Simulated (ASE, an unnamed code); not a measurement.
# Convergence of a linear-scaling basis for antifluorite-type Na2S, size series (96 atoms)

Aim: test how closely localised support functions follow the reference on antifluorite-type Na2S, size series (96 atoms), and at what cost. A setting counts as converged where the r.m.s. difference of forces stays under 1 % of the r.m.s. force.

Program: the unnamed code. Level of theory: Kohn-Sham DFT, PBE, PAW (set soft_2), plane waves. Results are calculated unless marked as measured.

## (1) Set-up

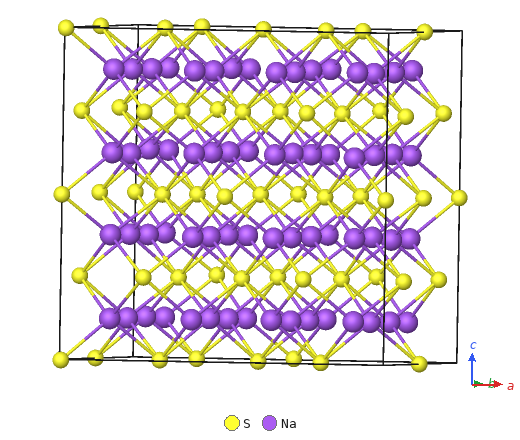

Start, viewed slightly off an axis; sulfur yellow, sodium purple. Some periodic images of atoms are drawn too.

The cell holds 96 atoms: 32 S and 64 Na. Its edges and angles: a = 13.080 Å, b = 13.080 Å, c = 13.080 Å, α = 90.0°, β = 90.0°, γ = 90.0°. It derives from Na2S (fluorite-type), repeated 2×2×2. Antifluorite-type Na2S (a = 6.54 Å), 2 x 2 x 2 conventional cells; every coordinate displaced by a Gaussian of 0.03 Å.

What the set-up can't give: Sampling is at Γ alone, for a cell whose shortest periodic width is 13 Å.

## (2) Plane-wave single point

This run is the reference for what follows, at a cutoff of 420 eV.

File input.yaml:

```yaml
crystal:
  lattice:
    - [13.08, 0.0, 0.0]
    - [0.0, 13.08, 0.0]
    - [0.0, 0.0, 13.08]
  atoms:
    - { symbol: S, position: [0.00351, 0.00317, 0.99784] }
    - { symbol: Na, position: [0.12425, 0.12701, 0.12411] }
    - { symbol: Na, position: [0.37367, 0.3742, 0.37358] }
    - { symbol: S, position: [0.00116, 0.25339, 0.25009] }
    - { symbol: Na, position: [0.12636, 0.37021, 0.37661] }
    - { symbol: Na, position: [0.3769, 0.12525, 0.12534] }
    - { symbol: S, position: [0.25504, 0.99919, 0.25112] }
    - { symbol: Na, position: [0.3777, 0.12219, 0.37361] }
    - { symbol: Na, position: [0.12238, 0.37448, 0.12413] }
    - { symbol: S, position: [0.25219, 0.254, 0.00039] }
    - { symbol: Na, position: [0.37557, 0.37577, 0.1272] }
    - { symbol: Na, position: [0.12228, 0.12811, 0.37679] }
    - { symbol: S, position: [0.99884, 0.00173, 0.49681] }
    - { symbol: Na, position: [0.12418, 0.12691, 0.62381] }
    - { symbol: Na, position: [0.37613, 0.3764, 0.87256] }
    - { symbol: S, position: [0.99932, 0.25362, 0.74715] }
    - { symbol: Na, position: [0.12475, 0.37659, 0.87379] }
    - { symbol: Na, position: [0.37628, 0.12955, 0.62564] }
    - { symbol: S, position: [0.25024, 0.99854, 0.7496] }
    - { symbol: Na, position: [0.37606, 0.12019, 0.87434] }
    - { symbol: Na, position: [0.12438, 0.37326, 0.61941] }
    - { symbol: S, position: [0.25272, 0.25262, 0.49917] }
    - { symbol: Na, position: [0.37557, 0.37558, 0.62681] }
    - { symbol: Na, position: [0.12508, 0.12589, 0.87522] }
    - { symbol: S, position: [0.99813, 0.49801, 0.00021] }
    - { symbol: Na, position: [0.12137, 0.62591, 0.12649] }
    - { symbol: Na, position: [0.3756, 0.87467, 0.37346] }
    - { symbol: S, position: [0.99645, 0.75293, 0.25182] }
    - { symbol: Na, position: [0.1221, 0.8698, 0.3769] }
    - { symbol: Na, position: [0.37591, 0.62786, 0.12406] }
    - { symbol: S, position: [0.25034, 0.49893, 0.24753] }
    - { symbol: Na, position: [0.3725, 0.62375, 0.37681] }
    - { symbol: Na, position: [0.12329, 0.87443, 0.12221] }
    - { symbol: S, position: [0.25335, 0.7511, 0.00094] }
    - { symbol: Na, position: [0.37615, 0.8768, 0.12335] }
    - { symbol: Na, position: [0.12571, 0.62502, 0.37351] }
    - { symbol: S, position: [0.0025, 0.50012, 0.49944] }
    - { symbol: Na, position: [0.1226, 0.63175, 0.63108] }
    - { symbol: Na, position: [0.37488, 0.87718, 0.87451] }
    - { symbol: S, position: [0.00298, 0.75223, 0.753] }
    - { symbol: Na, position: [0.12434, 0.87355, 0.87331] }
    - { symbol: Na, position: [0.37259, 0.62203, 0.62663] }
    - { symbol: S, position: [0.25387, 0.49738, 0.74863] }
    - { symbol: Na, position: [0.37507, 0.6258, 0.87866] }
    - { symbol: Na, position: [0.12762, 0.87395, 0.62616] }
    - { symbol: S, position: [0.24764, 0.74989, 0.496] }
    - { symbol: Na, position: [0.37326, 0.87594, 0.6273] }
    - { symbol: Na, position: [0.12793, 0.62788, 0.87242] }
    - { symbol: S, position: [0.49748, 0.9959, 0.00317] }
    - { symbol: Na, position: [0.62395, 0.12494, 0.12805] }
    - { symbol: Na, position: [0.87402, 0.37515, 0.38028] }
    - { symbol: S, position: [0.50245, 0.24901, 0.25047] }
    - { symbol: Na, position: [0.62476, 0.3755, 0.37524] }
    - { symbol: Na, position: [0.87654, 0.12596, 0.1279] }
    - { symbol: S, position: [0.74839, 0.99997, 0.2543] }
    - { symbol: Na, position: [0.8764, 0.12543, 0.37818] }
    - { symbol: Na, position: [0.62692, 0.37351, 0.12354] }
    - { symbol: S, position: [0.75033, 0.24887, 0.00105] }
    - { symbol: Na, position: [0.87284, 0.37012, 0.12481] }
    - { symbol: Na, position: [0.62524, 0.12915, 0.37491] }
    - { symbol: S, position: [0.50246, 0.00132, 0.49906] }
    - { symbol: Na, position: [0.62637, 0.1247, 0.62609] }
    - { symbol: Na, position: [0.87161, 0.37721, 0.87363] }
    - { symbol: S, position: [0.49646, 0.25377, 0.75209] }
    - { symbol: Na, position: [0.62725, 0.37682, 0.87293] }
    - { symbol: Na, position: [0.87195, 0.12685, 0.62076] }
    - { symbol: S, position: [0.7515, 0.00148, 0.75445] }
    - { symbol: Na, position: [0.87684, 0.12743, 0.87775] }
    - { symbol: Na, position: [0.62525, 0.37442, 0.62853] }
    - { symbol: S, position: [0.75386, 0.25516, 0.49988] }
    - { symbol: Na, position: [0.8774, 0.37346, 0.62757] }
    - { symbol: Na, position: [0.6262, 0.13021, 0.87389] }
    - { symbol: S, position: [0.49904, 0.50411, 0.99889] }
    - { symbol: Na, position: [0.62522, 0.62465, 0.12386] }
    - { symbol: Na, position: [0.876, 0.87784, 0.37212] }
    - { symbol: S, position: [0.49979, 0.75233, 0.25104] }
    - { symbol: Na, position: [0.62404, 0.87566, 0.37936] }
    - { symbol: Na, position: [0.87562, 0.626, 0.12332] }
    [... 12 atom lines left out ...]
    - { symbol: S, position: [0.74745, 0.50103, 0.74939] }
    - { symbol: Na, position: [0.87625, 0.62975, 0.87487] }
    - { symbol: Na, position: [0.62452, 0.8754, 0.62135] }
    - { symbol: S, position: [0.75264, 0.74875, 0.49933] }
    - { symbol: Na, position: [0.87593, 0.87769, 0.6229] }
    - { symbol: Na, position: [0.62273, 0.62198, 0.8768] }
kpoints:
  mp_grid: { grid: [1, 1, 1] }
hamiltonian:
  xc: pbe
scf:
  occupations: { method: fixed }
output:
  forces: true
  stress: true
  populations: intrinsic
  dos:
    method: { smearing: { sigma: 0.15 } }
    de: 0.1
    projected: { site_lists: { Na: [Na], S: [S] } }
  eigenvalues: true
  write_density: true
  write_potential: true
  volumetric_format: npy
```

Started as:

```sh
dft run input.yaml --threads 4 --pin off --max-ram 8192MiB --backend cpu --events-out ev --progress --plain --runs-dir out
```

Numbers of over 12 decimals in the logs are rounded to 6 here.

Output:

```text
Engine: dft, x86_64-unknown-linux-gnu
Pseudopotentials: kind: paw
Pseudopotential: S, paw, valence charge 6, recommended cutoff 420 eV (normal), S.paw
Pseudopotential: Na, paw, valence charge 9, recommended cutoff 420 eV (normal), Na.paw
Functional definition: PBE
  parameter kappa = 0.804
  parameter beta = 0.066725
  exchange = pbe_x(kappa = kappa, mu = beta*pi^2/3)
  correlation = pbe_c(beta = beta)
Crystal: 96 atoms, lattice volume = 2237.810 Å³
Basis set: ecut = 420 eV, 43723 PW (Γ), exchange–correlation on 180×180×180 points (8 copies of the dense FFT grid, shifted against one another)
Bands: 480, of which v1, the nominal top of the filled ones, is band 384 counted from 1 (383 counted from 0)
Symmetry: 1 space group operations
Space group: P1 (ITA 1), of the structure as read, at distance tolerance 1.3e-4 Å
k-points: 1
Non-local potential: S, projectors of the file, l = 0: 2, l = 1: 2, l = 2: 2
Non-local potential: Na, projectors of the file, l = 0: 3, l = 1: 2, l = 2: 1
PAW form: soft (Blöchl's): semilocal exchange-correlation on the pseudo side does not see the compensation charge
PAW one-centre angular grid: S, 110 points (default); XC on 64 Gauss nodes
PAW one-centre angular grid: Na, 110 points (default); XC on 64 Gauss nodes
Initial density: superposition of atomic densities (neutral atoms: chi_scale 0, normalization atom), corrected by the library's trained network
Initial wavefunctions: pseudopotential atomic-orbital guess
Functional: x = pbe(κ = 0.804, μ = 0.219515), c = pbe(β = 0.066725)
SCF iter   1: F=—  HF=-124100.024164 eV  |F-HF|=—  |Δ(HF+E_count)|=         —  Δρ=6.98e-4  dr2=2.52e-2  ethr=1.77e-3  ⟨swp⟩=4.0  Hψ=1404  notcnv=0  defer=92
preconditioner: auto → Resta (q_TF=auto, 2.283 Å⁻¹)  ε∞=2.9  [insulator: Δε(μ)=2.436 eV  Ē_g=9.063 eV  n_scr=460 (ndim 8)  ℏωp=12.6 eV  f_vac=0.118  ε∞_Penn≈2.9]
SCF iter   2: F=—  HF=-124099.977518 eV  |F-HF|=—  |Δ(HF+E_count)|=   4.66e-2  Δρ=2.55e-4  dr2=2.76e-3  ethr=3.28e-6  ⟨swp⟩=2.0  Hψ=938  notcnv=0  defer=94
SCF iter   3: F=—  HF=-124099.977390 eV  |F-HF|=—  |Δ(HF+E_count)|=   1.28e-4  Δρ=1.01e-4  dr2=3.82e-4  ethr=3.60e-7  ⟨swp⟩=3.0  Hψ=774  notcnv=0  defer=94
SCF iter   4: F=—  HF=-124099.977572 eV  |F-HF|=—  |Δ(HF+E_count)|=   1.82e-4  Δρ=4.52e-5  dr2=9.38e-5  ethr=4.98e-8  ⟨swp⟩=2.0  Hψ=484  notcnv=0  defer=92
SCF iter   5: F=—  HF=-124099.978497 eV  |F-HF|=—  |Δ(HF+E_count)|=   9.25e-4  Δρ=9.98e-6  dr2=3.55e-6  ethr=1.22e-8  ⟨swp⟩=2.0  Hψ=516  notcnv=0  defer=92
SCF iter   6: F=—  HF=-124099.978507 eV  |F-HF|=—  |Δ(HF+E_count)|=   1.02e-5  Δρ=2.75e-6  dr2=2.74e-7  ethr=4.63e-10  ⟨swp⟩=2.0  Hψ=516  notcnv=0  defer=92
SCF iter   7: F=-124099.978508 eV  HF=-124099.978508 eV  |F-HF|=6.18e-8  |Δ(HF+E_count)|=   5.22e-7  Δρ=1.03e-6  dr2=3.99e-8  ethr=1.30e-11  ⟨swp⟩=21.0  Hψ=4087  notcnv=0
SCF 1 converged in 7 iterations: F = -124099.978508 eV  dr2 = 3.99e-8
  greatest PAW one-centre occupation: 0.999 electrons in one spin orbital (limit 2), on the Na atom at site 34 (counted from 0), in its partial waves of l = 0
SCF converged after 7 iterations
Free energy (F): -124099.978508 eV
Harris-Foulkes:  -124099.978508 eV  (|F-HF|=6.18e-8)
Internal energy: -124099.978508 eV  (E = F + TS)
E sigma→0 (E₀):  -124099.978508 eV
Fermi energy:    2.072066 eV
--- Per-component energies (eV) ---
  E_band       = -14167.675443
  E_kinetic    = 11189.149246
  E_local      = -90313.542185  (includes V_loc(G=0)·N_el)
  E_nonlocal   = 8278.560995
  E_hartree    = 32719.982012
  E_xc         = -5647.723047
  E_vxc        = -6062.566918  (∫ρ·V_xc dr)
  E_paw        = -36048.872791  (= ΣΔE_a)
  E_vpaw       = -2699.244214  (= ΣTr[D̂ρ^β])
  E_aug_tail   = -0.001769  (compensation charges beyond the density's cutoff)
  E_ewald      = -44277.530969
  E_smearing   = -0.000000  (= −TS)
  E_closure    = 0.000000  (closes the sum)
  Σ components = -124099.978508   (vs F -124099.978508, Δ=0.00e0)
--- Forces (eV/Å), atoms counted from 1 ---
  atom   1  S     -0.14134060    -0.12379628     0.12908011
  atom   2  Na     0.15044773    -0.02277933     0.07190932
  atom   3  Na     0.07814246     0.04762988     0.03258046
  atom   4  S     -0.09588763    -0.20539783     0.05109135
  atom   5  Na    -0.01653078     0.22541976    -0.10687354
  atom   6  Na    -0.08251611     0.02288200    -0.01008182
  atom   7  S     -0.33702304     0.07141232    -0.05780119
  atom   8  Na    -0.06259001     0.06048997     0.03767660
  atom   9  Na     0.09552245     0.07061858     0.00150453
  atom  10  S     -0.06106960    -0.20272235    -0.05777250
  atom  11  Na     0.01295288     0.02528782    -0.09633362
  atom  12  Na     0.17240513    -0.13348524    -0.11012759
  atom  13  S      0.09570219    -0.04923603     0.20890503
  atom  14  Na     0.02469760    -0.04894947     0.02481402
[...]
atom  95  Na    -0.02529579    -0.03120783     0.06983157
  atom  96  Na     0.05255063     0.13976440    -0.12249178
  max |Σ_I F_I| component: 1.54e-5 eV/Å
--- Stress (GPa, compression-positive) ---
        0.435619      -0.033663       0.014318
       -0.033663       0.436917      -0.008503
        0.014318      -0.008503       0.440674
  P = ⅓ Tr σ = 0.4377 GPa (4.377 kbar)
--- Band table (eV) ---
  k-point 0: bands = ["-48.4434", "-48.4073", "-48.3979", "-48.3969", [... 464 levels ...], "9.2600", "9.2713", "9.2765", "9.2804", "9.2854", "9.2982", "9.3071", "9.3116", "9.3228", "9.3291", "9.3369", "9.3436"]
--- intrinsic populations: 96 sites ---
  site symbol       q [e]
     0      S      7.2612
     1     Na      8.3714
     2     Na      8.3689
[...]
95     Na      8.3692
  spilling = -0.000000 (of n_electrons = 768.000000)
```

The job ended after 19 s (4 threads of Intel Xeon 6975P-C (Granite Rapids), shared host; peak memory 3 GiB; 58 s of CPU time).

Numbers from this run:

```yaml
free_energy: -124099.9785 eV
free_energy_per_atom: -1292.7081 eV/atom
scf_cycles: 7
pressure: 0.4377 GPa
r_m_s_force_component: 0.1096 eV/Å
longest_force: 0.4121 eV/Å
fermi_energy: 2.072 eV
spacing_of_highest_filled_and_lowest_empty_level: 2.451 eV
```

The r.m.s. force component of 0.11 eV/Å and the pressure of 0.44 GPa set the scale for the differences below.

## (3) Support functions low

With localised support functions most steps grow linearly with size, though the diagonalisation grows faster unless the density matrix is cut; this run measures error and cost at this size.

This step: Kohn-Sham DFT, PBE, PAW (set soft_2), localised support functions (low) (unnamed code).

input.yaml, the sections that differ from step 2:

```yaml
scf:
  occupations: { method: fixed }
  eigensolver: { kind: { support_functions: { accuracy: low } } }
  max_iter: 150
output:
  forces: true
  eigenvalues: true
# crystal, kpoints, hamiltonian: as in step 2
```

Output:

```text
Warning: scf.eigensolver.kind.support_functions: disabling space-group detection — the functions' gradient is summed over unrotated k-points, so no spatial operation reduces the k-mesh or symmetrises the density; time reversal is kept, so that k and −k are solved as one point where they differ and the mesh holds both, and exact exchange and, on two spinor components, a DFT+U term hold to it where the run has them: [...]
settings of this run that can trade accuracy for cost: scf.eigensolver.kind.support_functions; scf.eigensolver.kind.support_functions.accuracy: low [...]
[...]
Crystal: 96 atoms, lattice volume = 2237.810 Å³
Basis set: ecut = 420 eV, 43723 PW (Γ), exchange–correlation on 180×180×180 points (8 copies of the dense FFT grid, shifted against one another)
Bands: 461, of which v1, the nominal top of the filled ones, is band 384 counted from 1 (383 counted from 0)
Symmetry: 1 space group operations
k-points: 1
[...]
SCF iter   1: F=—  HF=-124100.320776 eV  |F-HF|=—  |Δ(HF+E_count)|=         —  Δρ=3.70e-2  dr2=2.38e1  ethr=1.00e-1
[...]
SCF iter   9: F=—  HF=-124100.038242 eV  |F-HF|=—  |Δ(HF+E_count)|=   9.87e-4  Δρ=4.21e-5  dr2=1.67e-5  ethr=6.56e-9  κ⁻¹=5.7e-7(r=7)
SCF iter  10: F=-124100.038864 eV  HF=-124100.038865 eV  |F-HF|=3.49e-7  |Δ(HF+E_count)|=   6.23e-4  Δρ=6.30e-6  dr2=8.62e-7  ethr=2.18e-9
SCF 1 converged in 10 iterations: F = -124100.045516 eV  dr2 = 8.62e-7
[...]
SCF converged after 10 iterations
Stability not checked: this state was not tested for a lower state beside it, because the mixer in use, unlike msr1, does not test its closes by its own steps (another_mixer; see scf.mixing.algorithm and scf.lower_state_search)
Free energy (F): -124100.045516 eV
[...]
Internal energy: -124100.045516 eV  (E = F + TS)
E sigma→0 (E₀):  -124100.045516 eV
Fermi energy:    2.071906 eV
[...]
Σ components = -124100.045516   (vs F -124100.045516, Δ=0.00e0)
--- Forces (eV/Å), atoms counted from 1 ---
  atom   1  S     -0.14127731    -0.12369523     0.12905491
  atom   2  Na     0.15033426    -0.02226222     0.07178201
  atom   3  Na     0.07783735     0.04726017     0.03222540
  atom   4  S     -0.09591233    -0.20522960     0.05118440
[...]
atom  96  Na     0.05205643     0.13911981    -0.12206145
  max |Σ_I F_I| component: 8.20e-3 eV/Å
--- Band table (eV) ---
[...]
```

The job ended after 70 s (4 threads; peak memory 4.1 GiB).

The program notes that the band table was not solved further than the SCF left it and it switched symmetry off.

Keys that differ from the reference: support_functions.accuracy = "low" and scf.max_iter = 150.

Forces differ from the reference by 0.40 meV/Å r.m.s., 0.37 % of their size, within a tolerance of 1 %; the energy by -0.70 meV/atom. It took 70 s and 10 cycles; the reference's time can't be set against it, since the two runs asked for unlike analyses.

## (4) Support functions medium

With localised support functions most steps grow linearly with size, though the diagonalisation grows faster unless the density matrix is cut; this run measures error and cost at this size.

This step: Kohn-Sham DFT, PBE, PAW (set soft_2), localised support functions (medium) (unnamed code).

input.yaml, the sections that differ from step 3:

```yaml
scf:
  occupations: { method: fixed }
  eigensolver: { kind: { support_functions: { accuracy: medium } } }
  max_iter: 150
# crystal, kpoints, hamiltonian, output: as in step 3
```

Output:

```text
[...]
Crystal: 96 atoms, lattice volume = 2237.810 Å³
Basis set: ecut = 420 eV, 43723 PW (Γ), exchange–correlation on 180×180×180 points (8 copies of the dense FFT grid, shifted against one another)
Bands: 461, of which v1, the nominal top of the filled ones, is band 384 counted from 1 (383 counted from 0)
Symmetry: 1 space group operations
k-points: 1
[...]
SCF iter   1: F=—  HF=-124100.320776 eV  |F-HF|=—  |Δ(HF+E_count)|=         —  Δρ=3.70e-2  dr2=2.38e1  ethr=1.00e-1
[...]
SCF iter   9: F=—  HF=-124100.038242 eV  |F-HF|=—  |Δ(HF+E_count)|=   9.87e-4  Δρ=4.21e-5  dr2=1.67e-5  ethr=6.56e-9  κ⁻¹=5.7e-7(r=7)
SCF iter  10: F=-124100.038864 eV  HF=-124100.038865 eV  |F-HF|=3.49e-7  |Δ(HF+E_count)|=   6.23e-4  Δρ=6.30e-6  dr2=8.62e-7  ethr=2.18e-9
SCF 1 converged in 10 iterations: F = -124100.045516 eV  dr2 = 8.62e-7
[...]
SCF converged after 10 iterations
[...]
Free energy (F): -124100.045516 eV
[...]
Internal energy: -124100.045516 eV  (E = F + TS)
E sigma→0 (E₀):  -124100.045516 eV
Fermi energy:    2.071906 eV
[...]
Σ components = -124100.045516   (vs F -124100.045516, Δ=0.00e0)
--- Forces (eV/Å), atoms counted from 1 ---
  atom   1  S     -0.14127731    -0.12369523     0.12905491
  atom   2  Na     0.15033426    -0.02226222     0.07178201
  atom   3  Na     0.07783735     0.04726017     0.03222540
  atom   4  S     -0.09591233    -0.20522960     0.05118440
[...]
atom  96  Na     0.05205643     0.13911981    -0.12206145
  max |Σ_I F_I| component: 8.20e-3 eV/Å
--- Band table (eV) ---
[...]
```

Elapsed: 69 s, on 4 threads; peak memory 4.1 GiB; 3.4 min of CPU time.

Keys that differ from the reference: support_functions.accuracy = "medium" and scf.max_iter = 150.

Forces differ from the reference by 0.40 meV/Å r.m.s., 0.37 % of their size, within a tolerance of 1 %; the energy by -0.70 meV/atom. It took 69 s and 10 cycles; the reference's time can't be set against it, since the two runs asked for unlike analyses.

## (5) Support functions medium, radius 3.41 Å

The radius confines each support function; a larger one gives more freedom and more work per atom.

input.yaml, the sections that differ from step 4:

```yaml
scf:
  occupations: { method: fixed }
  eigensolver: { kind: { support_functions: { accuracy: medium, radius: 3.41 } } }
  max_iter: 150
# crystal, kpoints, hamiltonian, output: as in step 4
```

Output:

```text
Warning: scf.eigensolver.kind.support_functions: disabling space-group detection — the functions' gradient is summed over unrotated k-points, so no spatial operation reduces the k-mesh or symmetrises the density; time reversal is kept, so that k and −k are solved as one point where they differ and the mesh holds both, and exact exchange and, on two spinor components, a DFT+U term hold to it where the run has them: [...]
settings of this run that can trade accuracy for cost: scf.eigensolver.kind.support_functions [...]
Engine: dft, x86_64-unknown-linux-gnu
Pseudopotentials: kind: paw
Pseudopotential: S, paw, valence charge 6, recommended cutoff 420 eV (normal), S.paw
Pseudopotential: Na, paw, valence charge 9, recommended cutoff 420 eV (normal), Na.paw
[... 5 lines on functional and potentials left out ...]
Error: SCF: the radius of support functions is under 4.06 Å, the least for these sites at the functions' level (scf.eigensolver.kind.support_functions.accuracy). Use scf.eigensolver.kind: auto, or type scf.eigensolver.kind.support_functions.radius at least as long, [...]
```

It took 0.98 s on 4 threads; peak memory 0.34 GiB.

The program refuses radii under 4.06 Å for these atoms at this level.

(Part 1 of 2 ends here.)

[Logs are printed without paths, hosts, clocks, repeated set-up lines and the standing remarks that a program may print on its own settings, such as how far it seeks lower states.]

[Hosts, paths, dates, database ids (printed as entryN), source tags and the programs' standing remarks are cut or masked in the printed files.]
